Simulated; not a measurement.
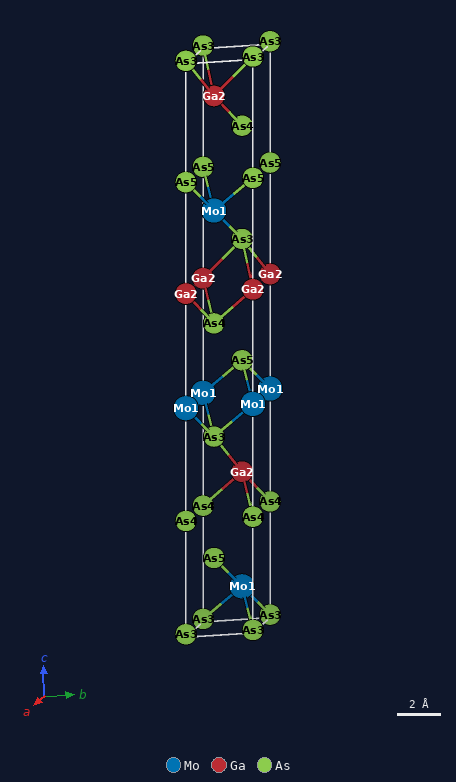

*The structure as given in the input (ball-and-stick view of the cell 3 times as large as that of the calculation, set on its symmetry axes, seen slightly off an axis; atoms are numbered from 1 in the order of the input). An atom can appear more than once, as a periodic image.*

**Geometry relaxation of GaMoAs$_{3}$ (part 1 of 3)**

GaMoAs$_{3}$ (5 atoms in the cell), computed with DFT, r2SCAN+rVV10, plane waves, PAW, no spin polarisation.

The structure was built on a prototype by a generator; it need not be a known phase. The geometry comes from this level: PBEsol. Figures and captions count atoms from 1; the log counts them from 0 in places.

### Log
```
basis.fft_grid_basis auto: the FFT boxes are laid along the combinations [[1, 0, -1], [0, 1, -1], [0, 0, 1]] of the cell's own vectors, 3.300, 3.300 and 9.496 Å long. The dense box has 27×27×80 points. Along the cell's own vectors, as sized, it would have 80×80×80, 8.78 times as many. Of the 6 symmetry operations that the crystal satisfies within crystal.symmetry.tolerance (time reversal apart; of a slab, those that keep its plane) the dense box along the cell's own vectors carries 6, and the one as laid loses 4 of those. basis.fft_grid_basis: typed keeps the cell's own vectors: state it where this run's energies or levels are differenced outside the engine with another run's, or held beside a run that keeps those vectors.
Engine: dft, aarch64-unknown-linux-gnu
Pseudopotentials: kind: paw
Pseudopotential: Mo, paw, valence charge 14, recommended cutoff 500 eV (meta_gga), Mo.paw
Pseudopotential: Ga, paw, valence charge 13, recommended cutoff 500 eV (meta_gga), Ga.paw
Pseudopotential: As, paw, valence charge 15, recommended cutoff 500 eV (meta_gga), As.paw
Functional definition: r2SCAN+rVV10
  parameter k0 = 0.174
  parameter k1 = 0.065
  parameter a1 = 4.9479
  exchange = r2scan_x(k0 = k0, k1 = k1, a1 = a1)
  correlation = r2scan_c + rvv10(11.95, 0.0093)
Crystal: 5 atoms, lattice volume = 87.715 Å³
Basis set: ecut = 500 eV, 2181 PW (Γ), FFT grids on a1−a3, a2−a3, a3, exchange–correlation on 108×108×320 points (64 copies of the dense FFT grid, shifted against one another)
Bands: 44, of which v1, the nominal top of the filled ones, is band 36 counted from 1 (35 counted from 0)
Symmetry: 6 space group operations
Space group: R3m (ITA 160), of the structure as read, at distance tolerance 4.4e-5 Å
k-points: 65 of 512 (time reversal used)
Non-local potential: Mo, projectors of the file, l = 0: 3, l = 1: 2, l = 2: 2, l = 3: 1
Non-local potential: Ga, projectors of the file, l = 0: 2, l = 1: 2, l = 2: 3, l = 3: 1
Non-local potential: As, projectors of the file, l = 0: 2, l = 1: 2, l = 2: 3, l = 3: 1
PAW form: soft (Blöchl's): semilocal exchange-correlation on the pseudo side does not see the compensation charge
rVV10 density: all electrons in the spheres
PAW frozen core: Mo, regenerated for the run's functional (the file was generated under x = pbe(κ = 0.804, μ = 0.2195149727645171), c = pbe(β = 0.06672455060314922))
PAW frozen core: Ga, regenerated for the run's functional (the file was generated under x = pbe(κ = 0.804, μ = 0.2195149727645171), c = pbe(β = 0.06672455060314922))
PAW frozen core: As, regenerated for the run's functional (the file was generated under x = pbe(κ = 0.804, μ = 0.2195149727645171), c = pbe(β = 0.06672455060314922))
PAW one-centre angular grid: Mo, 590 points (default); XC on 160 Gauss nodes
PAW one-centre angular grid: Ga, 590 points (default); XC on 160 Gauss nodes
PAW one-centre angular grid: As, 590 points (default); XC on 160 Gauss nodes
Initial density: superposition of atomic densities (neutral atoms: chi_scale 0, normalization atom), corrected by the library's trained network
Initial wavefunctions: pseudopotential atomic-orbital guess
Functional: x = r2scan, c = r2scan + rvv10(b = 11.95, C = 0.0093); τ floored in thin density (d = 2e-4 eV/Å³)
SCF iter   1: F=—  HF=-23344.862021 eV  |F-HF|=—  |Δ(HF+E_count)|=         —  Δρ=7.81e-3  dr2=6.75e-2  dr2_τ=1.74e-2  ethr=1.77e-3  ⟨swp⟩=6.0  Hψ=10196  notcnv=0  defer=7
preconditioner: auto → Kerker (q_TF=auto, 2.640 Å⁻¹)  [metal: Δε(μ)=0.019 eV  Ē_g=11.788 eV  σ=0.030 eV  W_gap=0.15  n_scr=30 (ndim 8)  ℏωp=23.1 eV  f_vac=0.000  D(μ)=2.77/eV (n_scr^D=24)]
SCF iter   2: F=—  HF=-23344.909957 eV  |F-HF|=—  |Δ(HF+E_count)|=   4.79e-2  Δρ=3.51e-3  dr2=5.36e-2  dr2_τ=1.68e-3  ethr=9.38e-5  ⟨swp⟩=2.0  Hψ=5535  notcnv=0  defer=128
SCF iter   3: F=—  HF=-23344.908962 eV  |F-HF|=—  |Δ(HF+E_count)|=   9.95e-4  Δρ=2.37e-3  dr2=1.90e-2  dr2_τ=7.68e-5  ethr=7.44e-5  ⟨swp⟩=1.0  Hψ=2735  notcnv=0  defer=128
SCF iter   4: F=—  HF=-23344.908827 eV  |F-HF|=—  |Δ(HF+E_count)|=   1.35e-4  Δρ=6.57e-4  dr2=1.26e-3  dr2_τ=3.31e-5  ethr=2.64e-5  ⟨swp⟩=2.0  Hψ=3566  notcnv=0  defer=128
SCF iter   5: F=—  HF=-23344.908882 eV  |F-HF|=—  |Δ(HF+E_count)|=   5.51e-5  Δρ=2.98e-4  dr2=1.35e-4  dr2_τ=2.10e-6  ethr=1.75e-6  ⟨swp⟩=2.4  Hψ=4445  notcnv=0  defer=128
SCF iter   6: F=—  HF=-23344.908885 eV  |F-HF|=—  |Δ(HF+E_count)|=   2.62e-6  Δρ=9.35e-5  dr2=2.41e-5  dr2_τ=2.03e-7  ethr=1.87e-7  ⟨swp⟩=2.0  Hψ=4652  notcnv=0  defer=128
SCF iter   7: F=—  HF=-23344.908886 eV  |F-HF|=—  |Δ(HF+E_count)|=   8.67e-7  Δρ=6.09e-5  dr2=3.21e-6  dr2_τ=1.60e-7  ethr=3.35e-8  ⟨swp⟩=2.0  Hψ=4469  notcnv=0  defer=128
SCF iter   8: F=—  HF=-23344.908885 eV  |F-HF|=—  |Δ(HF+E_count)|=   6.15e-7  Δρ=2.27e-5  dr2=8.95e-7  dr2_τ=2.79e-8  ethr=4.46e-9  ⟨swp⟩=2.0  Hψ=4976  notcnv=0  defer=128
SCF iter   9: F=-23344.908885 eV  HF=-23344.908885 eV  |F-HF|=3.06e-8  |Δ(HF+E_count)|=   1.66e-7  Δρ=7.21e-6  dr2=8.77e-8  dr2_τ=1.68e-9  ethr=1.39e-10  ⟨swp⟩=3.0  Hψ=10676  notcnv=0
SCF 1 converged in 9 iterations: F = -23344.908885 eV  dr2 = 8.77e-8
  greatest PAW one-centre occupation: 0.999 electrons in one spin orbital (limit 2), on the As atom at site 4 (counted from 0), in its partial waves of l = 2
relax step   1: F+E_penalty+E_count = -23344.90888543 eV  Δ(F+E_penalty+E_count) = +0.000e0 eV  max|allowed force component| = 2.867e-1 eV/Å  Δτ_max = 0.0000 Å  P = +1.940 GPa  Ω = 87.715 Å³  (9 SCF iters, dr2 threshold 1.00e-7 eV, accepted)
Crystal: 5 atoms, lattice volume = 91.536 Å³
Basis set: ecut = 500 eV, 2331 PW (Γ), FFT grids on a1−a3, a2−a3, a3, exchange–correlation on 108×108×320 points (64 copies of the dense FFT grid, shifted against one another)
rVV10 density: all electrons in the spheres
Initial density: handed on by an earlier stage of this run
Initial wavefunctions: those handed on with the density
iter 1 solved again at ethr=6.29e-5 eV; its pass at ethr=3.10e-3 eV (dr2=4.53e-2 eV) is discarded
SCF iter   1: F=—  HF=-23344.769101 eV  |F-HF|=—  |Δ(HF+E_count)|=         —  Δρ=4.54e-3  dr2=4.57e-2  dr2_τ=1.17e-1  ethr=6.29e-5  ⟨swp⟩=2.4  Hψ=13943  notcnv=0
preconditioner: auto → Kerker (q_TF=auto, 2.621 Å⁻¹)  [metal: Δε(μ)=0.005 eV  Ē_g=11.468 eV  σ=0.030 eV  W_gap=0.04  n_scr=30 (ndim 8)  ℏωp=22.6 eV  f_vac=0.000  D(μ)=3.42/eV (n_scr^D=30)]
SCF iter   2: F=—  HF=-23344.918147 eV  |F-HF|=—  |Δ(HF+E_count)|=   1.49e-1  Δρ=2.92e-3  dr2=1.25e-2  dr2_τ=7.21e-4  ethr=6.29e-5  ⟨swp⟩=2.9  Hψ=5821  notcnv=0
SCF iter   3: F=—  HF=-23344.918213 eV  |F-HF|=—  |Δ(HF+E_count)|=   6.60e-5  Δρ=1.68e-3  dr2=4.91e-3  dr2_τ=2.08e-4  ethr=1.74e-5  ⟨swp⟩=1.5  Hψ=2958  notcnv=0
SCF iter   4: F=—  HF=-23344.918443 eV  |F-HF|=—  |Δ(HF+E_count)|=   2.30e-4  Δρ=3.22e-4  dr2=2.26e-4  dr2_τ=1.74e-5  ethr=6.81e-6  ⟨swp⟩=2.1  Hψ=3986  notcnv=0
SCF iter   5: F=—  HF=-23344.918448 eV  |F-HF|=—  |Δ(HF+E_count)|=   4.27e-6  Δρ=2.38e-4  dr2=1.48e-4  dr2_τ=2.24e-6  ethr=3.14e-7  ⟨swp⟩=2.0  Hψ=4849  notcnv=0
SCF iter   6: F=—  HF=-23344.918443 eV  |F-HF|=—  |Δ(HF+E_count)|=   4.88e-6  Δρ=1.09e-4  dr2=3.32e-5  dr2_τ=6.23e-7  ethr=2.06e-7  ⟨swp⟩=2.0  Hψ=3185  notcnv=0
SCF iter   7: F=—  HF=-23344.918440 eV  |F-HF|=—  |Δ(HF+E_count)|=   2.44e-6  Δρ=4.25e-5  dr2=3.88e-6  dr2_τ=8.51e-8  ethr=4.62e-8  ⟨swp⟩=2.0  Hψ=3856  notcnv=0
SCF iter   8: F=—  HF=-23344.918440 eV  |F-HF|=—  |Δ(HF+E_count)|=   2.47e-7  Δρ=2.06e-5  dr2=7.66e-7  dr2_τ=1.09e-8  ethr=5.39e-9  ⟨swp⟩=3.0  Hψ=5496  notcnv=0
SCF iter   9: F=-23344.918441 eV  HF=-23344.918441 eV  |F-HF|=4.15e-9  |Δ(HF+E_count)|=   1.09e-7  Δρ=6.61e-6  dr2=4.98e-8  dr2_τ=9.30e-10  ethr=6.94e-10  ⟨swp⟩=4.1  Hψ=10098  notcnv=0
SCF 2 converged in 9 iterations: F = -23344.918441 eV  dr2 = 4.98e-8
relax step   2: F+E_penalty+E_count = -23344.91844056 eV  Δ(F+E_penalty+E_count) = -9.555e-3 eV  max|allowed force component| = 2.562e-1 eV/Å  Δτ_max = 0.0634 Å  P = -1.953 GPa  Ω = 91.536 Å³  energy of the carried Pulay correction = -1.032e-3 eV  (9 SCF iters, dr2 threshold 5.00e-7 eV, accepted)
Crystal: 5 atoms, lattice volume = 90.155 Å³
Basis set: ecut = 500 eV, 2273 PW (Γ), FFT grids on a1−a3, a2−a3, a3, exchange–correlation on 108×108×320 points (64 copies of the dense FFT grid, shifted against one another)
rVV10 density: all electrons in the spheres
iter 1 solved again at ethr=1.87e-5 eV; its pass at ethr=3.10e-3 eV (dr2=1.35e-2 eV) is discarded
SCF iter   1: F=—  HF=-23344.925383 eV  |F-HF|=—  |Δ(HF+E_count)|=         —  Δρ=1.68e-3  dr2=1.37e-2  dr2_τ=1.00e-2  ethr=1.87e-5  ⟨swp⟩=1.9  Hψ=13047  notcnv=0
preconditioner: auto → Kerker (q_TF=auto, 2.628 Å⁻¹)  [metal: Δε(μ)=0.027 eV  Ē_g=11.592 eV  σ=0.030 eV  W_gap=0.22  n_scr=30 (ndim 8)  ℏωp=22.8 eV  f_vac=0.000  D(μ)=2.63/eV (n_scr^D=18)]
SCF iter   2: F=—  HF=-23344.939567 eV  |F-HF|=—  |Δ(HF+E_count)|=   1.42e-2  Δρ=7.84e-4  dr2=1.11e-3  dr2_τ=2.03e-4  ethr=1.87e-5  ⟨swp⟩=2.0  Hψ=4000  notcnv=0
SCF iter   3: F=—  HF=-23344.939603 eV  |F-HF|=—  |Δ(HF+E_count)|=   3.58e-5  Δρ=4.76e-4  dr2=7.01e-4  dr2_τ=1.63e-5  ethr=1.54e-6  ⟨swp⟩=1.4  Hψ=3477  notcnv=0
SCF iter   4: F=—  HF=-23344.939579 eV  |F-HF|=—  |Δ(HF+E_count)|=   2.41e-5  Δρ=1.30e-4  dr2=5.46e-5  dr2_τ=1.25e-6  ethr=9.73e-7  ⟨swp⟩=2.0  Hψ=3175  notcnv=0
SCF iter   5: F=—  HF=-23344.939574 eV  |F-HF|=—  |Δ(HF+E_count)|=   4.78e-6  Δρ=7.64e-5  dr2=1.09e-5  dr2_τ=1.06e-7  ethr=7.59e-8  ⟨swp⟩=2.5  Hψ=4913  notcnv=0
SCF iter   6: F=—  HF=-23344.939575 eV  |F-HF|=—  |Δ(HF+E_count)|=   6.98e-7  Δρ=3.12e-5  dr2=1.43e-6  dr2_τ=4.39e-8  ethr=1.52e-8  ⟨swp⟩=3.0  Hψ=5204  notcnv=0
SCF iter   7: F=-23344.939575 eV  HF=-23344.939575 eV  |F-HF|=3.34e-8  |Δ(HF+E_count)|=   1.08e-7  Δρ=8.57e-6  dr2=1.31e-7  dr2_τ=1.50e-9  ethr=6.94e-10  ⟨swp⟩=4.0  Hψ=10102  notcnv=0
SCF 3 converged in 7 iterations: F = -23344.939575 eV  dr2 = 1.31e-7
relax step   3: F+E_penalty+E_count = -23344.93957505 eV  Δ(F+E_penalty+E_count) = -2.113e-2 eV  max|allowed force component| = 2.143e-1 eV/Å  Δτ_max = 0.0036 Å  P = -0.578 GPa  Ω = 90.155 Å³  energy of the carried Pulay correction = -6.643e-4 eV  (7 SCF iters, dr2 threshold 5.00e-7 eV, accepted)
Crystal: 5 atoms, lattice volume = 89.889 Å³
Basis set: ecut = 500 eV, 2267 PW (Γ), FFT grids on a1−a3, a2−a3, a3, exchange–correlation on 108×108×320 points (64 copies of the dense FFT grid, shifted against one another)
rVV10 density: all electrons in the spheres
iter 1 solved again at ethr=8.91e-6 eV; its pass at ethr=3.10e-3 eV (dr2=6.42e-3 eV) is discarded
SCF iter   1: F=—  HF=-23344.940111 eV  |F-HF|=—  |Δ(HF+E_count)|=         —  Δρ=1.78e-3  dr2=6.79e-3  dr2_τ=6.93e-3  ethr=8.91e-6  ⟨swp⟩=2.3  Hψ=14897  notcnv=0
preconditioner: auto → Kerker (q_TF=auto, 2.629 Å⁻¹)  [metal: Δε(μ)=0.011 eV  Ē_g=11.607 eV  σ=0.030 eV  W_gap=0.09  n_scr=30 (ndim 8)  ℏωp=22.8 eV  f_vac=0.000  D(μ)=2.19/eV (n_scr^D=6)]
SCF iter   2: F=—  HF=-23344.946965 eV  |F-HF|=—  |Δ(HF+E_count)|=   6.85e-3  Δρ=9.99e-4  dr2=8.39e-4  dr2_τ=9.83e-5  ethr=8.91e-6  ⟨swp⟩=2.0  Hψ=4111  notcnv=0
SCF iter   3: F=—  HF=-23344.947049 eV  |F-HF|=—  |Δ(HF+E_count)|=   8.39e-5  Δρ=5.02e-4  dr2=4.06e-4  dr2_τ=2.03e-5  ethr=1.17e-6  ⟨swp⟩=1.6  Hψ=3409  notcnv=0
SCF iter   4: F=—  HF=-23344.947063 eV  |F-HF|=—  |Δ(HF+E_count)|=   1.33e-5  Δρ=1.19e-4  dr2=2.94e-5  dr2_τ=8.46e-7  ethr=5.64e-7  ⟨swp⟩=2.0  Hψ=3335  notcnv=0
SCF iter   5: F=—  HF=-23344.947063 eV  |F-HF|=—  |Δ(HF+E_count)|=   4.57e-8  Δρ=5.87e-5  dr2=1.08e-5  dr2_τ=7.69e-8  ethr=4.08e-8  ⟨swp⟩=2.2  Hψ=4915  notcnv=0
SCF iter   6: F=—  HF=-23344.947064 eV  |F-HF|=—  |Δ(HF+E_count)|=   8.64e-7  Δρ=2.50e-5  dr2=2.01e-6  dr2_τ=3.58e-8  ethr=1.50e-8  ⟨swp⟩=2.0  Hψ=4292  notcnv=0
SCF iter   7: F=-23344.947063 eV  HF=-23344.947063 eV  |F-HF|=1.79e-7  |Δ(HF+E_count)|=   1.28e-7  Δρ=9.42e-6  dr2=2.42e-7  dr2_τ=3.34e-9  ethr=6.94e-10  ⟨swp⟩=4.1  Hψ=10003  notcnv=0
SCF 4 converged in 7 iterations: F = -23344.947063 eV  dr2 = 2.42e-7
relax step   4: F+E_penalty+E_count = -23344.94706328 eV  Δ(F+E_penalty+E_count) = -7.488e-3 eV  max|allowed force component| = 1.714e-1 eV/Å  Δτ_max = 0.0241 Å  P = +0.002 GPa  Ω = 89.889 Å³  energy of the carried Pulay correction = -5.926e-4 eV  (7 SCF iters, dr2 threshold 5.00e-7 eV, accepted)
Crystal: 5 atoms, lattice volume = 90.236 Å³
rVV10 density: all electrons in the spheres
iter 1 solved again at ethr=1.20e-5 eV; its pass at ethr=3.10e-3 eV (dr2=8.66e-3 eV) is discarded
SCF iter   1: F=—  HF=-23344.933832 eV  |F-HF|=—  |Δ(HF+E_count)|=         —  Δρ=2.67e-3  dr2=8.74e-3  dr2_τ=1.66e-2  ethr=1.20e-5  ⟨swp⟩=2.0  Hψ=12984  notcnv=0
preconditioner: auto → Kerker (q_TF=auto, 2.628 Å⁻¹)  [metal: Δε(μ)=0.046 eV  Ē_g=11.607 eV  σ=0.030 eV  W_gap=0.34  n_scr=30 (ndim 8)  ℏωp=22.8 eV  f_vac=0.000  D(μ)=1.68/eV (n_scr^D=4)]
SCF iter   2: F=—  HF=-23344.952101 eV  |F-HF|=—  |Δ(HF+E_count)|=   1.83e-2  Δρ=1.63e-3  dr2=2.30e-3  dr2_τ=1.02e-4  ethr=1.20e-5  ⟨swp⟩=2.0  Hψ=4467  notcnv=0
SCF iter   3: F=—  HF=-23344.952333 eV  |F-HF|=—  |Δ(HF+E_count)|=   2.32e-4  Δρ=5.25e-4  dr2=5.65e-4  dr2_τ=5.72e-5  ethr=3.20e-6  ⟨swp⟩=2.8  Hψ=5054  notcnv=0
SCF iter   4: F=—  HF=-23344.952339 eV  |F-HF|=—  |Δ(HF+E_count)|=   6.23e-6  Δρ=1.88e-4  dr2=7.33e-5  dr2_τ=2.59e-6  ethr=7.84e-7  ⟨swp⟩=2.9  Hψ=4986  notcnv=0
SCF iter   5: F=—  HF=-23344.952342 eV  |F-HF|=—  |Δ(HF+E_count)|=   2.27e-6  Δρ=8.00e-5  dr2=1.43e-5  dr2_τ=1.74e-7  ethr=1.02e-7  ⟨swp⟩=2.1  Hψ=4627  notcnv=0
SCF iter   6: F=—  HF=-23344.952345 eV  |F-HF|=—  |Δ(HF+E_count)|=   3.12e-6  Δρ=3.28e-5  dr2=2.41e-6  dr2_τ=2.45e-8  ethr=1.98e-8  ⟨swp⟩=2.0  Hψ=4297  notcnv=0
SCF iter   7: F=—  HF=-23344.952344 eV  |F-HF|=—  |Δ(HF+E_count)|=   5.34e-7  Δρ=1.37e-5  dr2=5.85e-7  dr2_τ=5.92e-9  ethr=6.94e-10  ⟨swp⟩=4.5  Hψ=10055  notcnv=0
SCF iter   8: F=-23344.952344 eV  HF=-23344.952344 eV  |F-HF|=6.98e-8  |Δ(HF+E_count)|=   4.27e-9  Δρ=5.52e-6  dr2=9.73e-8  dr2_τ=7.15e-10  ethr=6.94e-10  ⟨swp⟩=4.0  Hψ=8888  notcnv=0
SCF 5 converged in 8 iterations: F = -23344.952344 eV  dr2 = 9.73e-8
relax step   5: F+E_penalty+E_count = -23344.95234424 eV  Δ(F+E_penalty+E_count) = -5.281e-3 eV  max|allowed force component| = 3.332e-2 eV/Å  Δτ_max = 0.0418 Å  P = +0.357 GPa  Ω = 90.236 Å³  energy of the carried Pulay correction = -6.859e-4 eV  (8 SCF iters, dr2 threshold 5.00e-7 eV, accepted)
Crystal: 5 atoms, lattice volume = 91.188 Å³
Basis set: ecut = 500 eV, 2291 PW (Γ), FFT grids on a1−a3, a2−a3, a3, exchange–correlation on 108×108×320 points (64 copies of the dense FFT grid, shifted against one another)
rVV10 density: all electrons in the spheres
iter 1 solved again at ethr=5.13e-6 eV; its pass at ethr=3.10e-3 eV (dr2=3.70e-3 eV) is discarded
SCF iter   1: F=—  HF=-23344.945042 eV  |F-HF|=—  |Δ(HF+E_count)|=         —  Δρ=1.25e-3  dr2=3.75e-3  dr2_τ=4.45e-3  ethr=5.13e-6  ⟨swp⟩=2.0  Hψ=12921  notcnv=0
preconditioner: auto → Kerker (q_TF=auto, 2.623 Å⁻¹)  [metal: Δε(μ)=0.071 eV  Ē_g=11.561 eV  σ=0.030 eV  W_gap=0.47  n_scr=30 (ndim 8)  ℏωp=22.7 eV  f_vac=0.001  D(μ)=1.50/eV (n_scr^D=4)]
SCF iter   2: F=—  HF=-23344.952377 eV  |F-HF|=—  |Δ(HF+E_count)|=   7.34e-3  Δρ=7.45e-4  dr2=1.14e-3  dr2_τ=1.35e-5  ethr=5.13e-6  ⟨swp⟩=2.0  Hψ=4544  notcnv=0
SCF iter   3: F=—  HF=-23344.952396 eV  |F-HF|=—  |Δ(HF+E_count)|=   1.89e-5  Δρ=2.50e-4  dr2=2.33e-4  dr2_τ=5.24e-6  ethr=1.58e-6  ⟨swp⟩=2.2  Hψ=3817  notcnv=0
SCF iter   4: F=—  HF=-23344.952378 eV  |F-HF|=—  |Δ(HF+E_count)|=   1.80e-5  Δρ=1.01e-4  dr2=3.01e-5  dr2_τ=3.10e-6  ethr=3.23e-7  ⟨swp⟩=2.0  Hψ=3353  notcnv=0
SCF iter   5: F=—  HF=-23344.952379 eV  |F-HF|=—  |Δ(HF+E_count)|=   1.39e-6  Δρ=5.79e-5  dr2=7.60e-6  dr2_τ=5.80e-8  ethr=4.18e-8  ⟨swp⟩=2.0  Hψ=3812  notcnv=0
SCF iter   6: F=—  HF=-23344.952380 eV  |F-HF|=—  |Δ(HF+E_count)|=   4.34e-7  Δρ=2.23e-5  dr2=1.48e-6  dr2_τ=4.83e-8  ethr=1.05e-8  ⟨swp⟩=2.0  Hψ=3872  notcnv=0
SCF iter   7: F=-23344.952379 eV  HF=-23344.952379 eV  |F-HF|=6.70e-8  |Δ(HF+E_count)|=   7.14e-8  Δρ=1.01e-5  dr2=1.55e-7  dr2_τ=3.56e-9  ethr=6.94e-10  ⟨swp⟩=4.0  Hψ=9975  notcnv=0
SCF 6 converged in 7 iterations: F = -23344.952379 eV  dr2 = 1.55e-7
relax step   6: F+E_penalty+E_count = -23344.95237940 eV  Δ(F+E_penalty+E_count) = -3.516e-5 eV  max|allowed force component| = 3.196e-2 eV/Å  Δτ_max = 0.0197 Å  P = -0.329 GPa  Ω = 91.188 Å³  energy of the carried Pulay correction = -9.399e-4 eV  (7 SCF iters, dr2 threshold 5.00e-7 eV, accepted)
Crystal: 5 atoms, lattice volume = 90.821 Å³
Basis set: ecut = 500 eV, 2279 PW (Γ), FFT grids on a1−a3, a2−a3, a3, exchange–correlation on 108×108×320 points (64 copies of the dense FFT grid, shifted against one another)
rVV10 density: all electrons in the spheres
iter 1 solved again at ethr=1.14e-6 eV; its pass at ethr=3.10e-3 eV (dr2=8.21e-4 eV) is discarded
SCF iter   1: F=—  HF=-23344.952284 eV  |F-HF|=—  |Δ(HF+E_count)|=         —  Δρ=4.72e-4  dr2=7.92e-4  dr2_τ=5.82e-4  ethr=1.14e-6  ⟨swp⟩=2.0  Hψ=12657  notcnv=0
preconditioner: auto → Kerker (q_TF=auto, 2.625 Å⁻¹)  [metal: Δε(μ)=0.068 eV  Ē_g=11.601 eV  σ=0.030 eV  W_gap=0.48  n_scr=30 (ndim 8)  ℏωp=22.7 eV  f_vac=0.000  D(μ)=1.63/eV (n_scr^D=4)]
SCF iter   2: F=—  HF=-23344.953192 eV  |F-HF|=—  |Δ(HF+E_count)|=   9.08e-4  Δρ=2.69e-4  dr2=2.05e-4  dr2_τ=4.73e-6  ethr=1.10e-6  ⟨swp⟩=2.0  Hψ=3951  notcnv=0
SCF iter   3: F=—  HF=-23344.953189 eV  |F-HF|=—  |Δ(HF+E_count)|=   2.96e-6  Δρ=9.74e-5  dr2=4.61e-5  dr2_τ=8.56e-7  ethr=2.85e-7  ⟨swp⟩=1.0  Hψ=2860  notcnv=0
SCF iter   4: F=—  HF=-23344.953187 eV  |F-HF|=—  |Δ(HF+E_count)|=   2.09e-6  Δρ=4.78e-5  dr2=5.65e-6  dr2_τ=2.31e-7  ethr=6.41e-8  ⟨swp⟩=2.0  Hψ=3536  notcnv=0
SCF iter   5: F=—  HF=-23344.953186 eV  |F-HF|=—  |Δ(HF+E_count)|=   6.60e-7  Δρ=3.13e-5  dr2=2.37e-6  dr2_τ=2.35e-8  ethr=7.85e-9  ⟨swp⟩=2.0  Hψ=3239  notcnv=0
SCF iter   6: F=-23344.953186 eV  HF=-23344.953186 eV  |F-HF|=1.11e-7  |Δ(HF+E_count)|=   7.29e-8  Δρ=7.74e-6  dr2=1.71e-7  dr2_τ=2.16e-9  ethr=6.94e-10  ⟨swp⟩=3.0  Hψ=10987  notcnv=0
SCF 7 converged in 6 iterations: F = -23344.953186 eV  dr2 = 1.71e-7
```

The r2SCAN+rVV10 relaxation behind this (5 atoms in its input) took 4.3 min of wall time on 2 threads of Arm Neoverse V2, with a peak memory of 0.81 GiB. Command: `dft run input.yaml --threads 2 --pin off --max-ram 2211MiB --backend cpu --events-out ev --progress --plain --runs-dir out`. The host was shared with other jobs. The program was a development build.
